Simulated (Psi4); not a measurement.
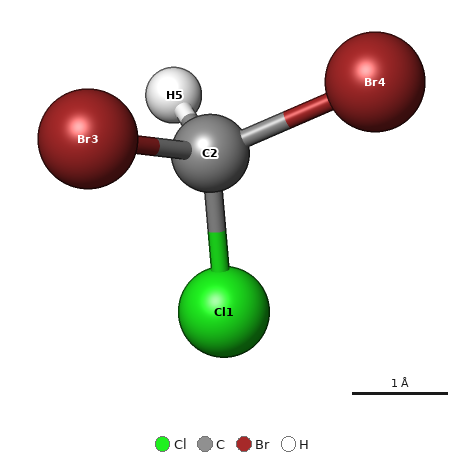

Figure 1. The structure (ball-and-stick view, seen at a tilt; atoms are numbered from 1 in the order of the input).

# Run report: CHBr2Cl, frequency calculation

System: CHBr2Cl, SMILES ClC(Br)Br.
Method: PBE/cc-pVTZ, RKS, dispersion D4 (Psi4 1.11).

The geometry was optimised with PBE/cc-pVTZ.

### Input (chbr2cl_ase.py)
```python
import numpy as np
from ase.calculators.psi4 import Psi4
from ase.io import read
from ase.vibrations import Vibrations

a = read('chbr2cl.xyz')
calc = Psi4(atoms=a, method='pbe-d4', basis='cc-pVTZ', memory='1600MB', num_threads=1, charge=0, multiplicity=1, label='calc')
calc.psi4.set_options({'df_basis_scf': 'def2-universal-jkfit'})
a.calc = calc

vib = Vibrations(a, delta=0.005)
vib.run()
vib.summary()
```

### File chbr2cl.xyz
```
5
CHBr2Cl
Cl    -0.644104     0.357095     1.614086
C      0.011666     0.043731     0.000911
Br     1.193891    -1.509138    -0.007251
Br    -1.400354    -0.114228    -1.337418
H      0.622933     0.894842    -0.295080
```

Machine: 1 thread of AMD EPYC (Zen 5), 16 GiB of memory available, shared host.

Launched with:
```bash
python chbr2cl_ase.py
```

### The program's output
```
gradient() will perform analytic gradient computation.

   => Loading Basis Set <=

    Name: CC-PVTZ
    Role: ORBITAL
    Keyword: BASIS

   => PBE-D4(BJ,EEQ)ATM: Empirical Dispersion <=

        a1 =       0.385750
        a2 =       4.806885
       alp =      16.000000
        s6 =       1.000000
        s8 =       0.959481
        s9 =       1.000000
        ga =       3.000000
        gc =       2.000000
        wf =       6.000000

         ---------------------------------------------------------
                                   SCF
                              RKS Reference
                        1 Threads,   1525 MiB Core
         ---------------------------------------------------------

  ==> Geometry <==

    Molecular point group: c1
    Full point group: C1

    Geometry (in Angstrom), charge = 0, multiplicity = 1:

       Center              X                  Y                   Z               Mass
    ------------   -----------------  -----------------  -----------------  -----------------
         CL          -0.459230207244     0.911964379481     1.856819154726    34.968852682000
         C            0.196539792756     0.598600379481     0.243644154726    12.000000000000
         BR           1.378764792756    -0.954268620519     0.235482154726    78.918337600000
         BR          -1.215480207244     0.440641379481    -1.094684845274    78.918337600000
         H            0.807806792756     1.449711379481    -0.047346845274     1.007825032230

  Running in c1 symmetry.

  Rotational constants: A =      0.08189  B =      0.04031  C =      0.02754 [cm^-1]
  Rotational constants: A =   2454.87399  B =   1208.57755  C =    825.74505 [MHz]
  Nuclear repulsion =  570.916670726718621

  Charge       = 0
  Multiplicity = 1
  Electrons    = 94
  Nalpha       = 47
  Nbeta        = 47

  ==> Algorithm <==

  SCF Algorithm Type is DF.
  DIIS enabled.
  MOM disabled.
  Fractional occupation disabled.
  Guess Type is SAD.
  Energy threshold   = 1.00e-08
  Density threshold  = 1.00e-08
  Integral threshold = 1.00e-12

  ==> Primary Basis <==

  Basis Set: CC-PVTZ
    Blend: CC-PVTZ
    Number of shells: 58
    Number of basis functions: 164
    Number of Cartesian functions: 187
    Spherical Harmonics?: true
    Max angular momentum: 3

  ==> DFT Potential <==

   => LibXC <=

    Version 7.1.2

   => Composite Functional: PBE-D4BJEEQATM <=

    PBE GGA Exchange-Correlation Functional

    Deriv               =              1
    GGA                 =           TRUE
    Meta                =          FALSE

    Exchange Hybrid     =          FALSE
    MP2 Hybrid          =          FALSE

   => Exchange Functionals <=

    1.0000     XC_GGA_X_PBE

   => Correlation Functionals <=

    1.0000     XC_GGA_C_PBE

   => LibXC Density Thresholds  <==

    XC_GGA_C_PBE:  1.00E-12
    XC_GGA_X_PBE:  1.00E-15

   => Molecular Quadrature <=

    Radial Scheme          =       TREUTLER
    Pruning Scheme         =           NONE
    Nuclear Scheme         =       TREUTLER

    Blocking Scheme        =         OCTREE
    BS radius alpha        =              1
    Pruning alpha          =              1
    Radial Points          =             75
    Spherical Points       =            302
    Total Points           =         104710
    Total Blocks           =            857
    Max Points             =            256
    Max Functions          =            164
    Weights Tolerance      =       1.00E-15

   => Loading Basis Set <=

    Name: DEF2-UNIVERSAL-JKFIT
    Role: JKFIT
    Keyword: DF_BASIS_SCF

  ==> Integral Setup <==

  DFHelper Memory: AOs need 0.162 GiB; user supplied 0.682 GiB.
  SCF_SUBTYPE=INCORE selected. In-core MEM_DF algorithm will be used.
  Using in-core AOs.

  ==> MemDFJK: Density-Fitted J/K Matrices <==

    J tasked:                   Yes
    K tasked:                    No
    wK tasked:                   No
    Memory [MiB]:               698
    Algorithm:                 Core
    Schwarz Cutoff:           1E-12
    Mask sparsity (%):       0.1562
    Fitting Condition:        1E-10

   => Auxiliary Basis Set <=

  Basis Set: DEF2-UNIVERSAL-JKFIT
    Blend: DEF2-UNIVERSAL-JKFIT
    Number of shells: 189
    Number of basis functions: 753
    Number of Cartesian functions: 1006
    Spherical Harmonics?: true
    Max angular momentum: 5

  Cached 100.0% of DFT collocation blocks in 0.435 [GiB].

  Minimum eigenvalue in the overlap matrix is 1.5536072794E-03.
  Reciprocal condition number of the overlap matrix is 2.7662264557E-04.
    Using symmetric orthogonalization.

  ==> Pre-Iterations <==

  SCF Guess: Superposition of Atomic Densities via on-the-fly atomic UHF (no occupation information).

   -------------------------
    Irrep   Nso     Nmo
   -------------------------
     A        164     164
   -------------------------
    Total     164     164
   -------------------------

  ==> Iterations <==

                           Total Energy        Delta E     RMS |[F,P]|

   @DF-RKS iter SAD: -5643.56352288516246   -5.64356e+03   0.00000e+00
   @DF-RKS iter   1: -5645.75663029720363   -2.19311e+00   1.04559e-02 ADIIS/DIIS
   @DF-RKS iter   2: -5645.57930255711381    1.77328e-01   1.07581e-02 ADIIS/DIIS
   @DF-RKS iter   3: -5646.22530027867651   -6.45998e-01   2.82375e-03 ADIIS/DIIS
   @DF-RKS iter   4: -5646.32352749509391   -9.82272e-02   7.28478e-04 ADIIS/DIIS
   @DF-RKS iter   5: -5646.32899286736847   -5.46537e-03   3.44324e-04 ADIIS/DIIS
   @DF-RKS iter   6: -5646.33075550050125   -1.76263e-03   7.92608e-05 DIIS
   @DF-RKS iter   7: -5646.33085078176737   -9.52813e-05   8.86161e-06 DIIS
   @DF-RKS iter   8: -5646.33085175064480   -9.68877e-07   3.16890e-06 DIIS
   @DF-RKS iter   9: -5646.33085190495240   -1.54308e-07   7.88874e-07 DIIS
   @DF-RKS iter  10: -5646.33085191417376   -9.22137e-09   1.63712e-07 DIIS
   @DF-RKS iter  11: -5646.33085191468217   -5.08408e-10   1.27446e-08 DIIS
   @DF-RKS iter  12: -5646.33085191468763   -5.45697e-12   5.61077e-09 DIIS
  Energy and wave function converged.

  ==> Post-Iterations <==

   Electrons on quadrature grid:
      Ntotal   =   93.9999948603 ; deviation = -5.140e-06

    Orbital Energies [Eh]
    ---------------------

    Doubly Occupied:

       1A   -481.040801     2A   -481.040604     3A   -100.727400
       4A    -61.845826     5A    -61.845635     6A    -55.760785
       7A    -55.760590     8A    -55.756264     9A    -55.756236
      10A    -55.756074    11A    -55.756046    12A    -10.060111
      13A     -9.211362    14A     -8.436701    15A     -8.436517
      16A     -7.037455    17A     -7.025822    18A     -7.025610
      19A     -6.314519    20A     -6.314328    21A     -6.300770
      22A     -6.300655    23A     -6.300591    24A     -6.300474
      25A     -2.516675    26A     -2.516488    27A     -2.513229
      28A     -2.513137    29A     -2.513043    30A     -2.512951
      31A     -2.503002    32A     -2.502996    33A     -2.502826
      34A     -2.502819    35A     -0.839367    36A     -0.749416
      37A     -0.725074    38A     -0.590981    39A     -0.449837
      40A     -0.421422    41A     -0.412646    42A     -0.305190
      43A     -0.302952    44A     -0.281731    45A     -0.271652
      46A     -0.270872    47A     -0.256988

    Virtual:

      48A     -0.102200    49A     -0.055800    50A     -0.032543
      51A      0.020755    52A      0.180095    53A      0.184264
      54A      0.190038    55A      0.204899    56A      0.209037
      57A      0.215364    58A      0.228160    59A      0.233297
      60A      0.233715    61A      0.243214    62A      0.252070
      63A      0.253060    64A      0.273150    65A      0.296621
      66A      0.307089    67A      0.308479    68A      0.312142
      69A      0.345742    70A      0.363247    71A      0.399576
      72A      0.406466    73A      0.416964    74A      0.447724
      75A      0.502978    76A      0.541958    77A      0.569121
      78A      0.576719    79A      0.608955    80A      0.701667
      81A      0.731702    82A      0.758171    83A      0.841732
      84A      0.853122    85A      0.872127    86A      0.949482
      87A      0.981288    88A      0.994475    89A      1.043011
      90A      1.067336    91A      1.317105    92A      1.353037
      93A      1.360821    94A      1.378552    95A      1.387810
      96A      1.392434    97A      1.396644    98A      1.399968
      99A      1.402609   100A      1.407371   101A      1.486349
     102A      1.508199   103A      1.538965   104A      1.549117
     105A      1.577384   106A      1.606344   107A      1.615429
     108A      1.622667   109A      1.659950   110A      1.663185
     111A      1.674850   112A      1.692793   113A      1.698340
     114A      1.718840   115A      1.731332   116A      1.740438
     117A      1.780211   118A      1.822204   119A      1.826307
     120A      1.857187   121A      1.888261   122A      1.893559
     123A      1.948189   124A      1.958212   125A      1.983200
     126A      1.987679   127A      1.999898   128A      2.040029
     129A      2.073889   130A      2.100893   131A      2.135148
     132A      2.174717   133A      2.202615   134A      2.238075
     135A      2.280848   136A      2.349518   137A      2.362188
     138A      2.519028   139A      2.677768   140A      2.716262
     141A      2.825244   142A      2.854973   143A      2.886067
     144A      2.988933   145A      3.100094   146A      3.160166
     147A      3.173551   148A      3.215882   149A      3.368121
     150A      3.392565   151A      3.403330   152A      3.632533
     153A      3.672926   154A      3.691936   155A      3.765500
     156A      3.836420   157A      3.990592   158A      4.000548
     159A      4.646104   160A      4.700192   161A      4.715981
     162A      4.869154   163A      5.200672   164A      9.091625

    Final Occupation by Irrep:
              A
    DOCC [    47 ]
    NA   [    47 ]
    NB   [    47 ]

  @DF-RKS Final Energy: -5646.33085191468763

   => Energetics <=

    Nuclear Repulsion Energy =            570.9166707267186212
    One-Electron Energy =               -8989.4958456451277016
    Two-Electron Energy =                2987.8189168069520747
    DFT Exchange-Correlation Energy =    -215.5641593294600966
    Empirical Dispersion Energy =          -0.0064344737688934
    VV10 Nonlocal Energy =                  0.0000000000000000
    Total Energy =                      -5646.3308519146876279

Computation Completed

Properties will be evaluated at   0.000000,   0.000000,   0.000000 [a0]

Properties computed using the SCF density matrix

 Multipole Moments:

 ------------------------------------------------------------------------------------
     Multipole            Electronic (a.u.)      Nuclear  (a.u.)        Total (a.u.)
 ------------------------------------------------------------------------------------

 L = 1.  Multiply by 2.5417464519 to convert [e a0] to [Debye]
 Dipole X            :          0.4042746           -0.1982464            0.2060282
 Dipole Y            :         -4.5533907            4.8523531            0.2989624
 Dipole Z            :         -5.5870756            5.4959841           -0.0910915
 Magnitude           :                                                    0.3743312

 ------------------------------------------------------------------------------------

	total time  =          9 seconds =       0.15 minutes

         ------------------------------------------------------------
                                   SCF GRAD
         ------------------------------------------------------------

  ==> Geometry <==

    Molecular point group: c1
    Full point group: C1

    Geometry (in Angstrom), charge = 0, multiplicity = 1:

       Center              X                  Y                   Z               Mass
    ------------   -----------------  -----------------  -----------------  -----------------
         CL          -0.459230207244     0.911964379481     1.856819154726    34.968852682000
         C            0.196539792756     0.598600379481     0.243644154726    12.000000000000
         BR           1.378764792756    -0.954268620519     0.235482154726    78.918337600000
         BR          -1.215480207244     0.440641379481    -1.094684845274    78.918337600000
         H            0.807806792756     1.449711379481    -0.047346845274     1.007825032230

  Nuclear repulsion =  570.916670726718621

  ==> Basis Set <==

  Basis Set: CC-PVTZ
    Blend: CC-PVTZ
    Number of shells: 58
    Number of basis functions: 164
    Number of Cartesian functions: 187
    Spherical Harmonics?: true
    Max angular momentum: 3

  ==> DFJKGrad: Density-Fitted SCF Gradients <==

    Gradient:                    1
    J tasked:                  Yes
    K tasked:                   No
    wK tasked:                  No
    Integrals threads:           1
    Memory [MiB]:             1144
    Schwarz Cutoff:          1E-12
    Fitting Condition:       1E-10

   => Auxiliary Basis Set <=

  Basis Set: DEF2-UNIVERSAL-JKFIT
    Blend: DEF2-UNIVERSAL-JKFIT
    Number of shells: 189
    Number of basis functions: 753
    Number of Cartesian functions: 1006
    Spherical Harmonics?: true
    Max angular momentum: 5

  ==> DFT Potential <==

   => LibXC <=

    Version 7.1.2

   => Composite Functional: PBE-D4BJEEQATM <=

    PBE GGA Exchange-Correlation Functional

    Deriv               =              1
    GGA                 =           TRUE
    Meta                =          FALSE

    Exchange Hybrid     =          FALSE
    MP2 Hybrid          =          FALSE

   => Exchange Functionals <=

    1.0000     XC_GGA_X_PBE

   => Correlation Functionals <=

    1.0000     XC_GGA_C_PBE

   => LibXC Density Thresholds  <==

    XC_GGA_C_PBE:  1.00E-12
    XC_GGA_X_PBE:  1.00E-15

   => Molecular Quadrature <=

    Radial Scheme          =       TREUTLER
    Pruning Scheme         =           NONE
    Nuclear Scheme         =       TREUTLER

    Blocking Scheme        =         OCTREE
    BS radius alpha        =              1
    Pruning alpha          =              1
    Radial Points          =             75
    Spherical Points       =            302
    Total Points           =         104710
    Total Blocks           =            857
    Max Points             =            256
    Max Functions          =            164
    Weights Tolerance      =       1.00E-15

  -Total Gradient:
     Atom            X                  Y                   Z
    ------   -----------------  -----------------  -----------------
       1        0.000342659170     0.000173547473    -0.000097691192
       2       -0.000147758322     0.000028299914    -0.000320459963
       3        0.000320794700     0.000327501265     0.000130614976
       4       -0.000208347597     0.000247603810    -0.000297246706
       5       -0.000261347905    -0.000781006625     0.000481949501

	total time  =          6 seconds =       0.10 minutes
```

### Standard output
```
---------------------
  #    meV     cm^-1
---------------------
  0    0.8i      6.5i
  1    0.1i      1.2i
  2    0.1i      0.6i
  3    0.0       0.2
  4    0.2       1.4
  5    0.7       5.3
  6   19.5     157.1
  7   23.6     189.9
  8   33.3     268.9
  9   68.2     550.0
 10   76.5     616.6
 11   87.2     703.6
 12  138.6    1118.3
 13  144.1    1162.1
 14  385.4    3108.5
---------------------
Zero-point energy: 0.489 eV
```

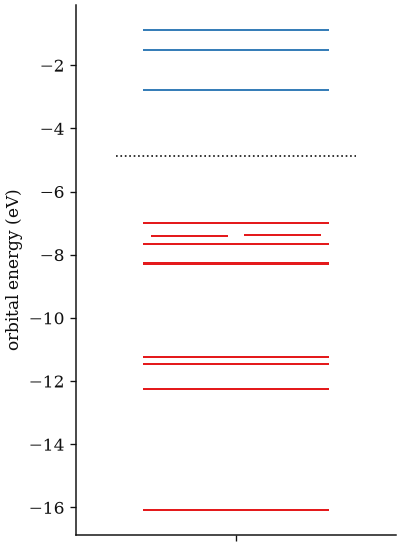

Figure 2. Orbital energies near the frontier; the dotted line parts filled from empty levels, and levels within 0.02 eV of each other stand side by side. Highest filled −6.99 eV, lowest empty −2.78 eV, 4.21 eV apart.

### Results in brief

```csv
quantity,value
outcome,converged
total energy,−5646.330853 hartree
dispersion energy,−0.006434 hartree
basis functions,164
HOMO,−6.99 eV
LUMO,−2.78 eV
dipole moment,0.95 D
wall time,8 min
peak memory,1.8 GiB
```
